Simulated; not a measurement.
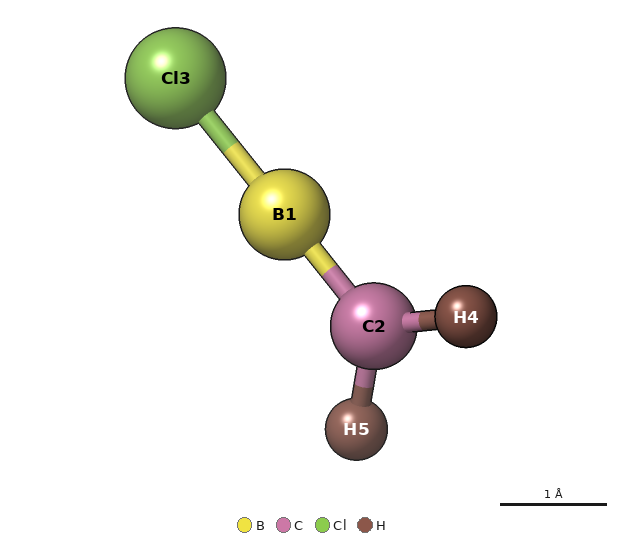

Orthographic view with a scale bar. Computed geometry: PBE0-D4/def2-TZVP optimisation.

Write Cartesian coordinates in Å in the frame of the picture: x to the right, y up, z towards the viewer, origin at the mean of the atomic positions.

```xyz
5
CH2BCl
B   -0.44   0.55  -0.12
C    0.40  -0.51   0.11
Cl  -1.48   1.85  -0.41
H    1.28  -0.41   0.75
H    0.24  -1.48  -0.33
```

Run time: the PBE0-D4/def2-TZVP relaxation behind this (5 atoms in its input) needed 6 s of wall time on 4 threads of Arm Neoverse V1. The host was shared with other jobs. The program was a development build.
